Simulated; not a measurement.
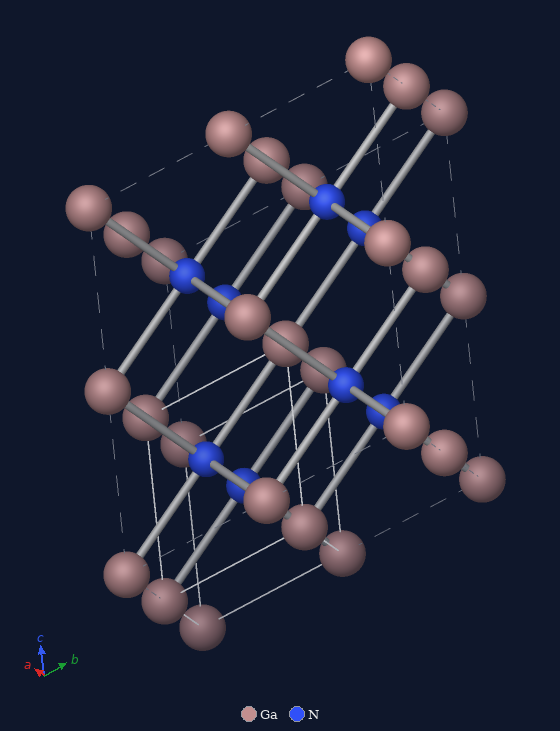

The image is a ball-and-stick drawing of a crystal, viewed from a general direction. The picture spans 2×2×2 cells, one simulation cell being drawn with solid lines.

Full input:
```yaml
crystal:
  lattice:
    - [0.0, 2.1339, 2.1339]
    - [2.1339, 0.0, 2.1339]
    - [2.1339, 2.1339, 0.0]
  atoms:
    - { symbol: Ga, position: [0.0, 0.0, 0.0] }
    - { symbol: "N", position: [0.5, 0.5, 0.5] }
basis:
  ecutwfc: 420
kpoints:
  mp_grid: { grid: [14, 14, 14] }
hamiltonian:
  xc: pbe
scf:
  occupations: { method: fixed }
output:
  forces: true
  stress: true
  eigenvalues: true
elastic:
  mode: relaxed_ion
  stencil: two_point
  amplitude: 0.005
```
Run as:
```sh
dft run input.yaml --threads 1 --pin off --max-ram 1228MiB --backend cpu --events-out ev --progress --plain --runs-dir out
```

Method used: unnamed code, DFT PBE, scalar-relativistic, plane waves, PAW. It ran with E_cut = 420 eV, a 14×14×14 sampling of the Brillouin zone, no spin polarisation.

> Predict the gap.

A semiconductor at this level, with a gap of 0.42 eV on the k-mesh (the true edges may lie between mesh points, so the gap can be somewhat smaller).

> How far is the cell from zero pressure?

The computed pressure is 0.1 GPa, close to zero.

The model was built from a structure type filled with these elements by a generator (whether the compound takes this form wasn't checked). Earlier steps of the study, as a rule a relaxation of our own, may have changed the cell and positions, so they can lie some per cent off the listed ones. It was the input of a calculation with the program.

The PBE elastic-constant run behind this (2 atoms in its input) needed 12 s of wall time on one thread of Intel Xeon 6975P-C (Granite Rapids), with a peak memory of 0.46 GiB. The host was shared with other jobs. The program was a development build.
